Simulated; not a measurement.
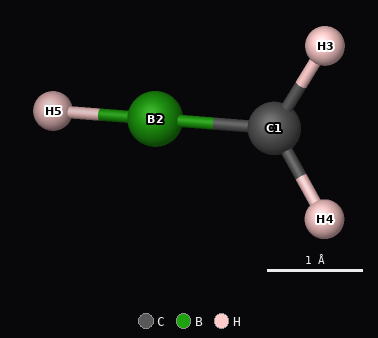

Fig. 1: The structure as given in the input (ball-and-stick view, seen at a tilt; atoms are numbered from 1 in the order of the input).

**Run report: CH$_{3}$B, single-point calculation**

The run: single-point calculation of CH$_{3}$B. Method and program: r2SCAN/def2-TZVP, RKS.

The geometry was optimised with PBE0/def2-SVP.

### Input file
```yaml
crystal:
  periodic: [false, false, false]
  atoms:
    - {symbol: C, position_ang: [-0.860913, 0.816107, -1.058591]}
    - {symbol: B, position_ang: [0.105323, 0.986100, -0.082583]}
    - {symbol: H, position_ang: [-1.278608, -0.165143, -1.308215]}
    - {symbol: H, position_ang: [-1.261444, 1.656427, -1.635938]}
    - {symbol: H, position_ang: [0.935342, 1.133709, 0.755528]}
basis:
  gaussian: {orbitals: def2-TZVP}
total_charge: 0
hamiltonian: {xc: {name: r2SCAN}}
```

Command:
```bash
dft run molecule.yaml --threads 1 --pin off --max-ram 3480MiB --events-out events.jsonl --progress --plain --runs-dir runs
```

### Log
```
Functional definition: r2SCAN
  name "r2SCAN"
  parameter k0 = 0.174
  parameter k1 = 0.065
  parameter a1 = 4.9479
  exchange = r2scan_x(k0 = k0, k1 = k1, a1 = a1)
  correlation = r2scan_c
481 factors; their error is unknown
mean field evaluation 1: about -1751.1919 eV, gradient 5.9e1 eV
mean field evaluation 2: about -1736.3272 eV, gradient 8.3e1 eV
mean field evaluation 4: about -1759.2419 eV, gradient 7.5e0 eV
mean field evaluation 8: about -1759.4086 eV, gradient 3.5e-2 eV
mean field -1759.40862512 eV, -64.6570744030 hartree, gradient 1.1e-5 eV, S^2 0.000000; 0 other end points of the search recorded, 0 dependent functions left out
reference -1759.40863561 eV, -64.6570747885 hartree; 7, 7 occupied and 73, 73 virtual orbitals, 481 factors
Total energy: -1759.40863561 eV, -64.6570747885 hartree
```

### Key numbers

- outcome: converged
- total energy: −64.657075 hartree
- basis functions: 80
- SCF solution under orbital rotations: stable
- hardware: 1 thread of Arm Neoverse V1, 24 GiB of memory available, shared host
- wall time: 1.6 s
- peak memory: 0.091 GiB
